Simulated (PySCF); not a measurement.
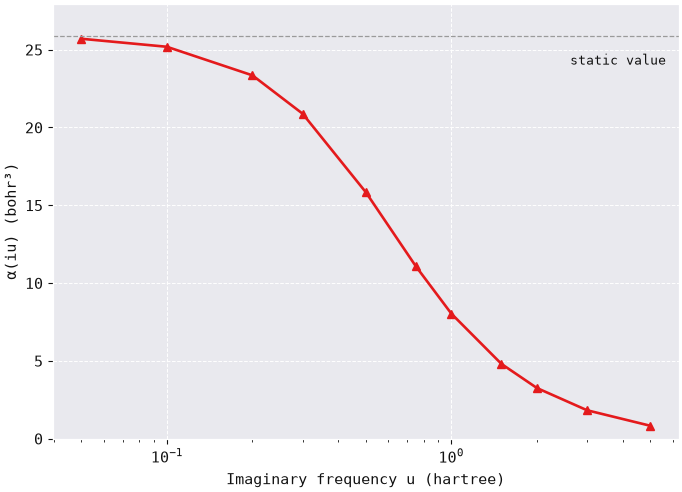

*Dipole polarisability at imaginary frequency of neutral astatine ([Xe] 4f¹⁴ 5d¹⁰ 6s² 6p⁵). Coupled response at the HF level; PySCF, ANO-RCC-VTZP, spin-free X2C-1e, unrestricted single determinants, no spin-orbit coupling.*

The static dipole polarisability is 25.9 bohr³ (the recommended value is 42.0); α(iu) falls to half of it near u = 0.64 hartree. The Casimir–Polder integral gives C₆ = 331 hartree bohr⁶ for two such species.

Atomic calculation for At

- system: At, configuration 1s2 2s2 2p6 3s2 3p6 3d10 4s2 4p6 4d10 4f14 5s2 5p6 5d10 6s2 6p5, multiplicity 2.
- method: unrestricted HF, ANO-RCC-VTZP, spin-free X2C-1e, Gaussian nucleus (PySCF)

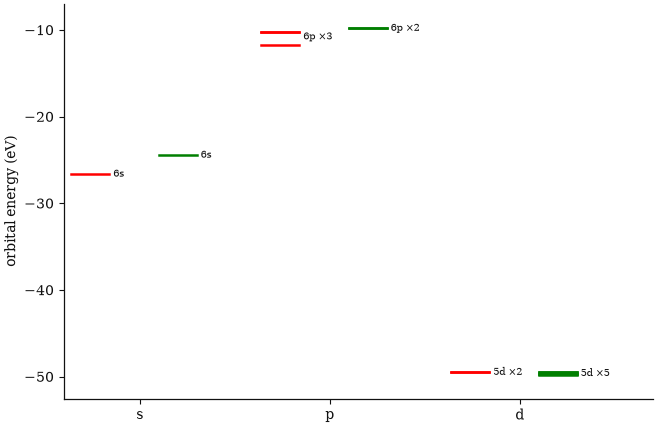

*Orbital energies of the mean field, from the top down to −49.8 eV, by angular momentum, α spin at the left of each column and β at the right; ×n counts the orbitals under one label.*

The highest filled orbital is 6p β at −9.80 eV, the lowest empty one p β at −1.31 eV.

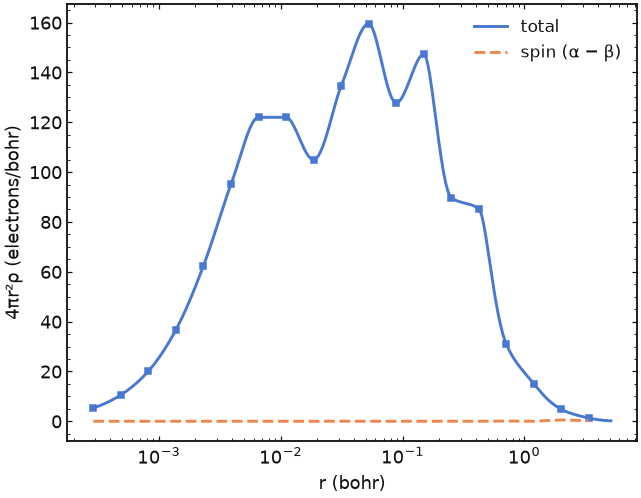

*Spherically averaged radial density 4πr²ρ of the mean field and its spin part; markers are the stored points, which are sparse, and the line is a monotone interpolation between them.*

The largest stored value is 160 electrons/bohr at r = 0.053 bohr. Root-mean-square radii of the shells: 4f 0.453, 5s 0.843, 5p 0.951, 5d 1.20, 6s 2.15, 6p 2.82 bohr.

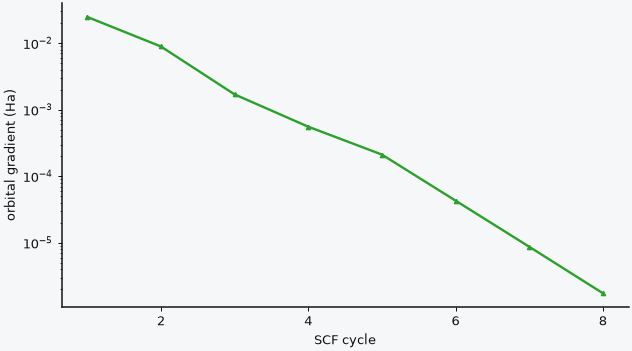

*Convergence: orbital gradient against the SCF cycle.*

The residual falls at every step. It goes from 0.025 to 1.8×10⁻⁶ in 8 steps.

These pictures come from the run below.

### The input
```python
from pyscf import gto, scf, dft, mp, cc
import basis_set_exchange as bse
mol = gto.M(atom="At 0 0 0", charge=0, spin=1, symmetry="D2h",
            basis=gto.basis.parse(bse.get_basis("ANO-RCC-VTZP", elements=["At"], fmt="nwchem")),
            nucmod="G")
mf = scf.UHF(mol).sfx2c1e()
mf.irrep_nelec = {'Ag': (12, 12), 'B1g': (3, 3), 'B2g': (3, 3), 'B3g': (3, 3), 'Au': (1, 1), 'B1u': (7, 7), 'B2u': (7, 7), 'B3u': (7, 6)}
mf.kernel()
```

The script is an equivalent of what the driver set up; the driver started from orbitals of its own, so the log can be shorter than this script's would be, and it computed the properties (radii, ⟨L²⟩, response) afterwards. It held the occupations shell by shell, which the script's counts by irreducible representation don't always enforce.

### Log (extracts)
```
damping factor = 0
level_shift factor = 0
DIIS = <class 'pyscf.scf.diis.CDIIS'>
diis_start_cycle = 1
diis_space = 10
diis_damp = 0
SCF conv_tol = 1e-09
SCF conv_tol_grad = None
number electrons alpha = 43  beta = 42
cycle= 1 E= -22866.1794708529  delta_E= -0.00472  |g|= 0.0248  |ddm|= 0.0703
cycle= 2 E= -22866.1799750997  delta_E= -0.000504  |g|= 0.00892  |ddm|= 0.023
cycle= 3 E= -22866.1800654938  delta_E= -9.04e-05  |g|= 0.0017  |ddm|= 0.0131
cycle= 4 E= -22866.180068724  delta_E= -3.23e-06  |g|= 0.000556  |ddm|= 0.00267
cycle= 5 E= -22866.1800689514  delta_E= -2.27e-07  |g|= 0.000212  |ddm|= 0.000631
cycle= 6 E= -22866.180069006  delta_E= -5.46e-08  |g|= 4.31e-05  |ddm|= 0.000426
cycle= 7 E= -22866.1800690098  delta_E= -3.82e-09  |g|= 8.74e-06  |ddm|= 0.000124
cycle= 8 E= -22866.18006901  delta_E= -1.16e-10  |g|= 1.75e-06  |ddm|= 2.35e-05
converged SCF energy = -22866.18006901  <S^2> = 0.75839748  2S+1 = 2.0083799
```

### Key numbers

- outcome: converged
- total energy: −22866.1801 hartree
- ⟨S²⟩: 0.758
- ⟨L²⟩: 2.04
- static polarisability: 25.9 bohr³
- C₆ of the like pair: 331 hartree bohr⁶
- SCF iterations: 8
- hardware: 1 CPU thread, shared host
- CPU time: 17 s (integrals apart)

### Notes

Radii and densities are those of the two-component orbitals, without the picture-change correction, so the innermost s shells come out slightly too small (about 1 % for 1s near Z = 40, more for heavier atoms). To bear in mind: basis without added diffuse functions.
